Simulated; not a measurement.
## Nb2NF2 MXene monolayer in a perpendicular field

Wanted: the out-of-plane response of the Nb2NF2 MXene monolayer. A positive field points along +c.

Main program and level: unnamed code; plane-wave DFT, PBE-D3(BJ), built-in PAW.

## (1) Starting point

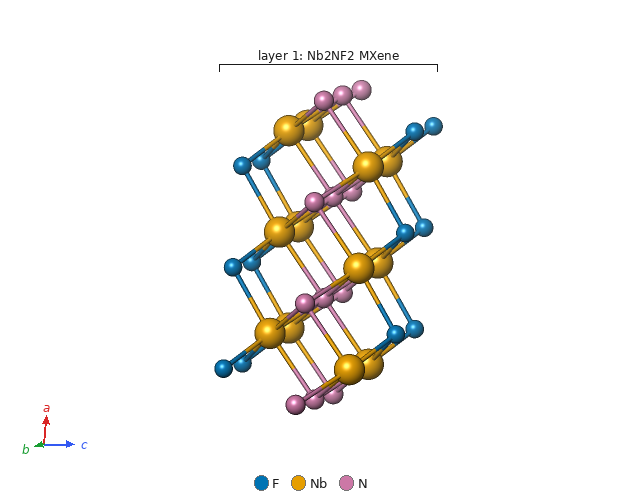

The cell as given, from the side, with the c axis across the page (fluorine blue, niobium orange, nitrogen pink). 3×2×1 cells are drawn. Some periodic images of atoms are drawn too.

The cell holds 5 atoms: 2 F, 2 Nb and 1 N. Cell: a = 3.079 Å, b = 3.079 Å, c = 39.956 Å, α = 90.0°, β = 90.0°, γ = 120.0°. Vacuum lies along c.

## (2) Relaxation

The starting cell is a guess, so the in-plane lattice and the atoms are relaxed first, with the slab cut off from its images along the normal.

input.yaml

```yaml
crystal:
  lattice:
    - [3.079076, 0.0, 0.0]
    - [-1.539538, 2.6665580362, 0.0]
    - [0.0, 0.0, 39.9555570675]
  atoms:
    - { symbol: F, position: [0.3333333333, 0.6666666667, 0.4442435872] }
    - { symbol: Nb, position: [0.6666666667, 0.3333333333, 0.4695931819], spin: 1.0 }
    - { symbol: "N", position: [0.0, 0.0, 0.5] }
    - { symbol: Nb, position: [0.3333333333, 0.6666666667, 0.5304068181], spin: 1.0 }
    - { symbol: F, position: [0.6666666667, 0.3333333333, 0.5557564128] }
  periodic: [true, true, false]
magnetization:
  spin_polarized: true
kpoints:
  mp_grid: { grid: [12, 12, 1] }
hamiltonian:
  xc: pbe
  dispersion: d3bj
scf:
  occupations: { method: fermi_dirac, width: 0.05 }
  convergence: { dr2_threshold: 1.0e-09 }
relax:
  f_tol: 0.004
  max_steps: 90
  cell: {}
output:
  write_potential: true
  write_density: true
  volumetric_format: npy
```

Command:

```sh
$ dft run input.yaml --threads 2 --pin off --max-ram 3072MiB --backend cpu --events-out ev --progress --plain --runs-dir out
```

Numbers of over 12 decimals in the logs are rounded to 6 here.

Log:

```text
Warning: relax.cell: scf.convergence.dr2_threshold = 1e-9 eV is looser than the 2.39276660776e-10 eV advised for a relaxation that steers and ends on the stress (1e-10 eV for each atom of the cell: 5, times the square of relax.cell.stress_2d_tol = 0.05 N/m over 14.5 Å (the atoms' height at the walk's start and 5 Å past either face), 3.459e-2 GPa, over a crystal's default 0.05). What an SCF threshold leaves in a stress goes as its square root, and in the free energy as the threshold itself, and one threshold admits the most on a small cell: [figures from the program's tests cut] Set scf.convergence.dr2_threshold to 2.39276660776e-10 eV or tighter. [rest of the remark cut]
Engine: dft, x86_64-unknown-linux-gnu
Pseudopotentials: kind: paw
Pseudopotential: F, paw, valence charge 7, recommended cutoff 420 eV (normal), F.paw
Pseudopotential: Nb, paw, valence charge 13, recommended cutoff 420 eV (normal), Nb.paw
Pseudopotential: N, paw, valence charge 5, recommended cutoff 420 eV (normal), N.paw
Functional definition: PBE
  parameter kappa = 0.804
  parameter beta = 0.066725
  exchange = pbe_x(kappa = kappa, mu = beta*pi^2/3)
  correlation = pbe_c(beta = beta)
Crystal: 5 atoms, lattice volume = 328.056 Å³
Basis set: ecut = 420 eV, 6373 PW (Γ), exchange–correlation on 48×48×540 points (8 copies of the dense FFT grid, shifted against one another)
Bands: 29, of which v1, the nominal top of the filled ones, is band 23 counted from 1 (22 counted from 0)
Symmetry: 12 space group operations
Space group: P-3m1 (ITA 164), of the structure as read, at distance tolerance 6.9e-5 Å
Magnetic group: BNS 164.85 (UNI 1315), of the structure as read, at distance tolerance 6.9e-5 Å
k-points: 19 of 144
Non-local potential: F, projectors of the file, l = 0: 2, l = 1: 2, l = 2: 1
Non-local potential: Nb, projectors of the file, l = 0: 3, l = 1: 2, l = 2: 2, l = 3: 1
Non-local potential: N, projectors of the file, l = 0: 2, l = 1: 2, l = 2: 1
PAW form: soft (Blöchl's): semilocal exchange-correlation on the pseudo side does not see the compensation charge
PAW one-centre angular grid: F, 110 points (default); XC on 64 Gauss nodes
PAW one-centre angular grid: Nb, 590 points (default); XC on 64 Gauss nodes
PAW one-centre angular grid: N, 110 points (default); XC on 64 Gauss nodes
Initial density: superposition of atomic densities (neutral atoms: chi_scale 0, normalization atom)
Starting moments: Σ|m| = 2 μB on 2 of 5 sites
Initial wavefunctions: pseudopotential atomic-orbital guess
Functional: x = pbe(κ = 0.804, μ = 0.219515), c = pbe(β = 0.066725)
SCF iter   1: F=—  HF=-11112.593704 eV  |F-HF|=—  |Δ(HF+E_count)|=         —  Δρ=3.68e-2 (↑3.68e-2 ↓3.29e-2)  dr2=2.35e1  dr2_m=8.93e-2  M=1.055 μB ∫|m|=1.067 μB  β_m=0.30  ethr=3.10e-3  ⟨swp⟩=15.1  Hψ=8859  notcnv=0
Mixer restart at iter 1: flushing history
preconditioner: auto → LDOS  [metal: Δε(μ)=0.040 eV  Ē_g=11.273 eV  σ=0.050 eV  W_gap=0.19  n_scr=24 (ndim 8)  ℏωp=10.3 eV  f_vac=0.804  D(μ)=3.43/eV (n_scr^D=16)]
spin=Collinear: LDOS preconditioning applied to the charge; magnetization (m = ρ↑ − ρ↓) channel mixes plain (no charge-response kernel on spin).
SCF iter   2: F=—  HF=-11109.641877 eV  |F-HF|=—  |Δ(HF+E_count)|=    2.95e0  Δρ=2.60e-2 (↑2.60e-2 ↓2.34e-2)  dr2=1.24e1  dr2_m=4.69e-2  M=1.024 μB ∫|m|=1.032 μB  β_m=0.58  ethr=3.10e-3  ⟨swp⟩=3.8  Hψ=2687  notcnv=0  defer=18
SCF iter   3: F=—  HF=-11107.074136 eV  |F-HF|=—  |Δ(HF+E_count)|=    2.57e0  Δρ=5.29e-3 (↑5.28e-3 ↓5.29e-3)  dr2=4.25e-1  dr2_m=4.90e-3  M=0.868 μB ∫|m|=0.871 μB  β_m=0.63  ethr=3.10e-3  ⟨swp⟩=5.4  Hψ=3367  notcnv=0  defer=18
SCF iter   4: F=—  HF=-11107.068336 eV  |F-HF|=—  |Δ(HF+E_count)|=   5.80e-3  Δρ=2.01e-3 (↑1.77e-3 ↓2.01e-3)  dr2=2.89e-2  dr2_m=1.52e-3  M=0.808 μB ∫|m|=0.811 μB  β_m=0.72  ethr=9.45e-4  ⟨swp⟩=3.9  Hψ=2447  notcnv=0  defer=10
SCF iter   5: F=—  HF=-11107.080908 eV  |F-HF|=—  |Δ(HF+E_count)|=         —  Δρ=1.03e-3 (↑9.91e-4 ↓1.03e-3)  dr2=5.57e-3  dr2_m=2.54e-3  M=0.664 μB ∫|m|=0.668 μB  β_m=0.72  ethr=6.42e-5  ⟨swp⟩=5.1  Hψ=3173  notcnv=0  defer=8
SCF iter   6: F=—  HF=-11107.080891 eV  |F-HF|=—  |Δ(HF+E_count)|=   1.71e-5  Δρ=5.33e-4 (↑4.27e-4 ↓5.33e-4)  dr2=4.06e-4  dr2_m=6.07e-4  M=0.630 μB ∫|m|=0.633 μB  β_m=0.86  ethr=1.24e-5  ⟨swp⟩=3.8  Hψ=2469  notcnv=0  defer=7
SCF iter   7: F=—  HF=-11107.081642 eV  |F-HF|=—  |Δ(HF+E_count)|=   7.51e-4  Δρ=1.98e-4 (↑1.98e-4 ↓1.84e-4)  dr2=1.28e-4  dr2_m=8.87e-5  M=0.584 μB ∫|m|=0.587 μB  β_m=0.84  ethr=9.02e-7  ⟨swp⟩=4.0  Hψ=2896  notcnv=0  defer=5
SCF iter   8: F=—  HF=-11107.081697 eV  |F-HF|=—  |Δ(HF+E_count)|=   5.41e-5  Δρ=8.35e-5 (↑8.35e-5 ↓7.90e-5)  dr2=6.18e-6  dr2_m=1.81e-5  M=0.563 μB ∫|m|=0.566 μB  β_m=0.92  ethr=2.84e-7  ⟨swp⟩=3.5  Hψ=2728  notcnv=0  defer=5
SCF iter   9: F=—  HF=-11107.081671 eV  |F-HF|=—  |Δ(HF+E_count)|=   2.59e-5  Δρ=3.00e-5 (↑2.29e-5 ↓3.00e-5)  dr2=2.27e-6  dr2_m=1.42e-6  M=0.542 μB ∫|m|=0.545 μB  β_m=0.96  ethr=1.37e-8  ⟨swp⟩=5.3  Hψ=3378  notcnv=0  defer=5
SCF iter  10: F=—  HF=-11107.081675 eV  |F-HF|=—  |Δ(HF+E_count)|=   4.06e-6  Δρ=1.11e-5 (↑1.11e-5 ↓9.09e-6)  dr2=3.00e-7  dr2_m=2.24e-7  M=0.537 μB ∫|m|=0.540 μB  β_m=0.98  ethr=5.05e-9  ⟨swp⟩=3.6  Hψ=2467  notcnv=0  defer=5
SCF iter  11: F=—  HF=-11107.081676 eV  |F-HF|=—  |Δ(HF+E_count)|=   7.94e-7  Δρ=3.96e-6 (↑3.96e-6 ↓3.19e-6)  dr2=9.03e-8  dr2_m=1.73e-8  M=0.538 μB ∫|m|=0.540 μB  β_m=0.96  ethr=6.67e-10  ⟨swp⟩=4.0  Hψ=2912  notcnv=0  defer=5
SCF iter  12: F=—  HF=-11107.081676 eV  |F-HF|=—  |Δ(HF+E_count)|=   3.68e-7  Δρ=1.32e-6 (↑1.25e-6 ↓1.32e-6)  dr2=1.60e-8  dr2_m=1.56e-9  M=0.537 μB ∫|m|=0.540 μB  β_m=0.87  ethr=2.01e-10  ⟨swp⟩=3.5  Hψ=2481  notcnv=0  defer=5
SCF iter  13: F=—  HF=-11107.081676 eV  |F-HF|=—  |Δ(HF+E_count)|=   5.01e-8  Δρ=5.88e-7 (↑5.88e-7 ↓4.12e-7)  dr2=9.26e-10  dr2_m=4.50e-10  M=0.537 μB ∫|m|=0.540 μB  β_m=0.90  ethr=3.55e-11  ⟨swp⟩=3.6  Hψ=2582  notcnv=0  defer=5
SCF iter  14: F=-11107.081676 eV  HF=-11107.081676 eV  |F-HF|=5.40e-10  |Δ(HF+E_count)|=   2.18e-9  Δρ=1.15e-7 (↑1.15e-7 ↓1.08e-7)  dr2=4.74e-11  dr2_m=2.74e-11  M=0.537 μB ∫|m|=0.540 μB  ethr=2.06e-12  ⟨swp⟩=9.3  Hψ=9498  notcnv=0
SCF 1 converged in 14 iterations: F = -11107.081676 eV  dr2 = 4.74e-11
  greatest PAW one-centre occupation: 0.998 electrons in one spin orbital (limit 2), on the Nb atom at site 3 (counted from 0), in its partial waves of l = 0
[...]
relax step   8: F+E_penalty+E_count = -11109.63549666 eV  Δ(F+E_penalty+E_count) = +5.376e-5 eV  max|allowed force component| = 3.842e-4 eV/Å  Δτ_max = 0.0004 Å  P = +0.002 N/m  Ω = 362.927 Å³  energy of the carried Pulay correction = -1.933e-2 eV  fix = [c, alpha, beta]  reactions: c +0.000 N/m  (6 SCF iters, accepted)
relax step   9: F+E_penalty+E_count = -11109.68032220 eV  Δ(F+E_penalty+E_count) = -4.483e-2 eV  max|allowed force component| = 4.656e-3 eV/Å  Δτ_max = 0.0000 Å  P = +1.033 N/m  Ω = 362.927 Å³  fix = [c, alpha, beta]  reactions: c +0.000 N/m  stress off target by 1.03e0 N/m on what of the cell is left free  SCF on the basis re-selected at this cell (its energy is not comparable with the rows above)  (7 SCF iters)
relax step  10: F+E_penalty+E_count = -11109.68111562 eV  Δ(F+E_penalty+E_count) = -7.934e-4 eV  max|allowed force component| = 2.827e-3 eV/Å  Δτ_max = 0.0077 Å  P = +0.131 N/m  Ω = 365.485 Å³  energy of the carried Pulay correction = -1.515e-3 eV  fix = [c, alpha, beta]  reactions: c +0.000 N/m  (8 SCF iters, accepted)
relax step  11: F+E_penalty+E_count = -11109.68091009 eV  Δ(F+E_penalty+E_count) = +2.055e-4 eV  max|allowed force component| = 2.642e-3 eV/Å  Δτ_max = 0.0017 Å  P = +0.010 N/m  Ω = 365.895 Å³  energy of the carried Pulay correction = -1.766e-3 eV  fix = [c, alpha, beta]  reactions: c +0.000 N/m  (7 SCF iters, accepted)
iter 1 solved again at ethr=7.33e-8 eV; its pass at ethr=3.10e-3 eV (dr2=3.30e-5 eV) is discarded
SCF iter   1: F=—  HF=-11109.682730 eV  |F-HF|=—  |Δ(HF+E_count)|=         —  Δρ=1.76e-5 (↑1.76e-5 ↓1.76e-5)  dr2=6.42e-7  dr2_m=1.22e-11  M=-0.000 μB ∫|m|=0.000 μB  β_m=0.65  ethr=7.33e-8  ⟨swp⟩=8.3  Hψ=14776  notcnv=0
preconditioner: auto → LDOS  [metal: Δε(μ)=0.143 eV  Ē_g=8.845 eV  σ=0.050 eV  W_gap=0.45  n_scr=20 (ndim 8)  ℏωp=9.7 eV  f_vac=0.818  D(μ)=1.59/eV (n_scr^D=10)]
spin=Collinear: LDOS preconditioning applied to the charge; magnetization (m = ρ↑ − ρ↓) channel mixes plain (no charge-response kernel on spin).
SCF iter   2: F=—  HF=-11109.682697 eV  |F-HF|=—  |Δ(HF+E_count)|=   3.32e-5  Δρ=5.96e-6 (↑5.96e-6 ↓5.95e-6)  dr2=1.84e-7  dr2_m=3.80e-12  M=-0.000 μB ∫|m|=0.000 μB  β_m=0.50  ethr=1.43e-9  ⟨swp⟩=3.3  Hψ=2452  notcnv=0
SCF iter   3: F=—  HF=-11109.682715 eV  |F-HF|=—  |Δ(HF+E_count)|=   1.82e-5  Δρ=2.81e-6 (↑2.81e-6 ↓2.81e-6)  dr2=1.36e-8  dr2_m=2.09e-12  M=-0.000 μB ∫|m|=0.000 μB  β_m=0.59  ethr=4.09e-10  ⟨swp⟩=3.1  Hψ=1993  notcnv=0
SCF iter   4: F=—  HF=-11109.682727 eV  |F-HF|=—  |Δ(HF+E_count)|=   1.16e-5  Δρ=7.48e-7 (↑7.46e-7 ↓7.48e-7)  dr2=1.05e-9  dr2_m=3.55e-13  M=-0.000 μB ∫|m|=0.000 μB  β_m=0.59  ethr=3.01e-11  ⟨swp⟩=4.0  Hψ=2770  notcnv=0
SCF iter   5: F=-11109.682729 eV  HF=-11109.682729 eV  |F-HF|=1.95e-7  |Δ(HF+E_count)|=   2.03e-6  Δρ=1.30e-7 (↑1.30e-7 ↓1.30e-7)  dr2=3.94e-11  dr2_m=8.00e-14  M=-0.000 μB ∫|m|=0.000 μB  ethr=2.22e-12  ⟨swp⟩=13.8  Hψ=9868  notcnv=0
the starting moments were not kept: the SCF closed with an absolute magnetisation of 4.0e-7 μB, where they sum to 2 μB in size (2 sites). That is at most 0.1 of that sum. Measured as dr2_m measures the in/out step, that magnetisation stands 2.2e-14 eV from none, at or under the dr2_threshold of 1.0e-9 eV: it is no larger than a step whose dr2_m would equal this threshold.
SCF 12 converged in 5 iterations: F = -11109.682729 eV  dr2 = 3.94e-11
relax step  12: F+E_penalty+E_count = -11109.68272920 eV  Δ(F+E_penalty+E_count) = -1.819e-3 eV  max|allowed force component| = 2.432e-3 eV/Å  Δτ_max = 0.0000 Å  P = +0.025 N/m  Ω = 365.895 Å³  fix = [c, alpha, beta]  reactions: c +0.000 N/m  stress off target by 2.54e-2 N/m on what of the cell is left free  SCF on the basis re-selected at this cell (its energy is not comparable with the rows above)  (5 SCF iters)
basis re-selected at this cell: Δ(F+E_penalty+E_count) = -1.819e-3 eV, ΔP = +0.016 N/m vs the last step (what re-selecting the basis moved, of the pressure what is left beyond the Pulay correction that the steps carried, after the strain that the cell walked since its last selection, with what the two solves' SCF thresholds leave and, on support functions, any second-order correction that the steps lacked; it is no m [...]
WARN: The output density's exchange-correlation potential varies sharply where the density is thin. Do not read a vacuum level from v_tot or v_xc, or from such a field of the output density. On a cell that repeats whose density bears no net charge and no dipole along the vacuum's axis use v_es (v_loc + v_h of the components); under efield.dipole_correction with no amplitude use v_es + v_field, which holds any externa [...]
SCF converged after 5 iterations
Magnetization: -0.0000 μB (22.5000 up, 22.5000 down)
Absolute magnetization: 0.0000 μB (∫|ρ↑−ρ↓|, with the PAW one-centre terms)
Spin contamination: 0.0000 ħ² per cell (⟨S²⟩ above its minimum at these occupations)
Per-site moments (μB) at R_I (Å): [(-6.000752838738437e-9, 0.947267), (-4.1774734632054764e-8, 0.880877), (8.033697365998259e-8, 0.880877), (-4.177473464662167e-8, 0.880877), (-6.000752839649764e-9, 0.947267)]
Free energy (F): -11109.682729 eV
Harris-Foulkes:  -11109.682729 eV  (|F-HF|=1.95e-7)
Internal energy: -11109.669304 eV  (E = F + TS)
E sigma→0 (E₀):  -11109.676017 eV
Entropy (-TS):   -0.013425 eV (-2.685 meV/atom)
Fermi energy:    -3.907921 eV
--- Per-component energies (eV) ---
  E_band       = -1064.989707
  E_kinetic    = 1337.647985
  E_local      = -166161.129076  (includes V_loc(G=0)·N_el)
  E_nonlocal   = 433.123957
  E_hartree    = 82199.594072
  E_xc         = -571.654998
  E_vxc        = -708.196907  (∫ρ·V_xc dr)
  E_paw        = -6674.999855  (= ΣΔE_a)
  E_vpaw       = -365.628462  (= ΣTr[D̂ρ^β])
  E_aug_tail   = 0.004229  (compensation charges beyond the density's cutoff)
  E_ewald      = 78328.898132
  E_disp       = -1.153751  (pairwise vdW)
  E_smearing   = -0.013425  (= −TS)
  E_closure    = 0.000000  (closes the sum)
  Σ components = -11109.682729   (vs F -11109.682729, Δ=0.00e0)
--- Forces (eV/Å), atoms counted from 1 ---
  atom   1  F      0.00000000     0.00000000    -0.00096145
  atom   2  Nb     0.00000000    -0.00000000    -0.00243249
  atom   3  N     -0.00000000     0.00000000     0.00000000
  atom   4  Nb     0.00000000     0.00000000     0.00243249
  atom   5  F      0.00000000    -0.00000000     0.00096145
  max |Σ_I F_I| component: 3.70e-17 eV/Å
--- 2D stress c σ (N/m, compression-positive) ---
        0.025429       0.000000       0.000000
       -0.000000       0.025429       0.000000
        0.000000       0.000000       0.000000
  P = ½ c Tr σ = 0.0254 N/m
--- Band table (eV; the first three rows and the last of 38) ---
  k-point 0 ↑: bands = [... 19 lower, -9.9169, -6.1864, -6.1864, -4.0780, -3.6109, -2.7200, -2.7200, -2.3092, ... 2 higher]
  k-point 1 ↑: bands = [... 19 lower, -9.8859, -6.3235, -6.0542, -4.1294, -3.4364, -2.8298, -2.7268, -2.5429, ... 2 higher]
  k-point 2 ↑: bands = [... 19 lower, -9.8672, -6.6256, -5.6858, -4.3126, -3.3833, -2.6757, -2.5849, -2.4328, ... 2 higher]
  k-point 18 ↓: bands = [... 19 lower, -10.0298, -5.4031, -5.4031, -5.3608, -2.2404, -2.2404, -1.9602, -0.8362, ... 2 higher]
  the weakly bound empty levels are not read free of the cell's end (no_gap_told)
--- Relaxed structure (10 steps of the walk, 8 accepted, 2 SCFs on fresh bases) ---
  F+E_penalty+E_count = -11109.68272920 eV   max|allowed force component| = 2.432e-3 eV/Å   (the final SCF, on the basis selected at the relaxed cell)
  cell:  # Å, volume = 365.8950 Å³
    - [3.251804, 0, 0]
    - [-1.625902, 2.816145, 0]
    - [0, 0, 39.9555570675]
  atoms:
    - { symbol: F, position: [0.333333, 0.666667, 0.441436] }
    - { symbol: Nb, position: [0.666667, 0.333333, 0.474532] }
    - { symbol: N, position: [0, 0, 0.5] }
    - { symbol: Nb, position: [0.333333, 0.666667, 0.525468] }
    - { symbol: F, position: [0.666667, 0.333333, 0.558564] }
```

Wall time 2.3 min (2 threads of Intel Xeon Platinum 8375C at 2.90GHz (Ice Lake), shared host); peak memory 0.87 GiB; 4.6 min of CPU time.

The steps of the relaxation:

```tsv
step	energy less that of the first step (eV)	largest force component (eV/Å)	volume (Å³)
1	0.0000	5.9668	328.06
2	-2.1415	3.3912	341.83
3	-2.0488	4.0039	352.71
4	-2.5368	0.4523	355.97
5	-2.5531	0.0556	360.80
6	-2.5539	0.0069	362.81
7	-2.5538	0.0159	362.90
8	-2.5538	0.0004	362.93
9*	-2.5986	0.0047	362.93
10	-2.5994	0.0028	365.49
11	-2.5992	0.0026	365.90
12*	-2.6011	0.0024	365.90
```

Relaxation steps marked * repeat the geometry before them on a plane-wave basis chosen anew for their cell, so energy and pressure can jump there. Relaxation steps 3, 7 were tried and not accepted.

Forces are held to the 12 operations that the run works with; a distortion that breaks them can't arise in this run.

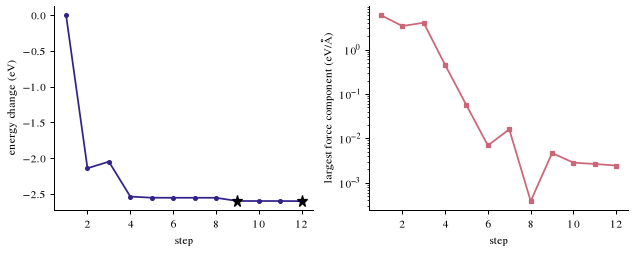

Energy and largest force along the relaxation. Stars mark steps on a basis chosen anew.

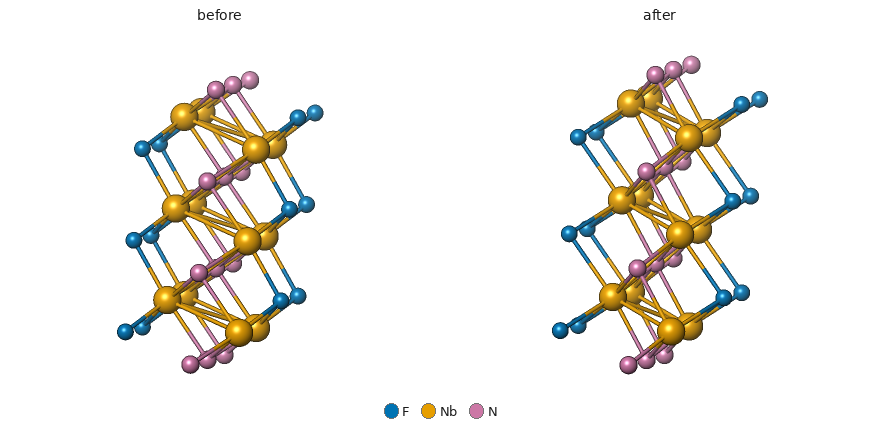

The structure before and after the relaxation, drawn at the same scale.

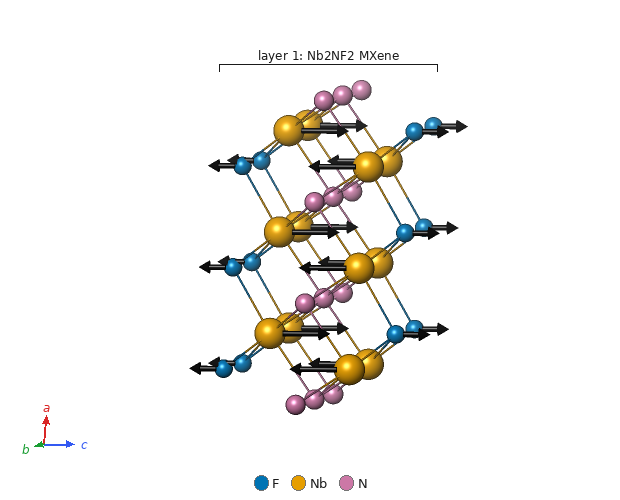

Displacements in the relaxation, exaggerated, measured against the changing cell; the longest in the cell stands for 0.20 Å. 3×2×1 cells are drawn. Some periodic images of atoms are drawn too.

```tsv
cell as run	before	after	change
a (Å)	3.079	3.252	+5.6 %
b (Å)	3.079	3.252	+5.6 %
```

The atoms that moved most (Å, along periodic axes as changes of fractional coordinates times the final cell, across vacuum about the mean position):

```tsv
atom	dx	dy	dz	length
Nb2	0.000	0.000	0.197	0.197
Nb4	0.000	0.000	-0.197	0.197
F5	0.000	0.000	0.112	0.112
F1	0.000	0.000	-0.112	0.112
```

Final coordinates:

```xyz
5
Lattice="3.2518 0.0000 0.0000 -1.6259 2.8161 0.0000 0.0000 0.0000 39.9556" Properties=species:S:1:pos:R:3
F     0.0000    1.8774   17.6378
Nb    1.6259    0.9387   18.9602
N     0.0000    0.0000   19.9778
Nb    0.0000    1.8774   20.9953
F     1.6259    0.9387   22.3177
```

This step gave:

| Item | Value |
| --- | --- |
| energy at zero smearing | -11109.6760 eV |

The lattice constant a goes from 3.079 to 3.252 Å.

(Continued in part 2 of 2.)

[Logs are printed without paths, hosts, clocks, repeated set-up lines and the standing remarks that a program may print on its own settings, such as how far it seeks lower states.]

[Hosts, paths, dates, database ids (printed as entryN), source tags and the programs' standing remarks are cut or masked in the printed files.]

[Maps of the electrostatic potential energy from the program leave out the sawtooth potential of an applied field or a dipole correction, so their vacuum need not be flat; planar profiles and work functions include it.]
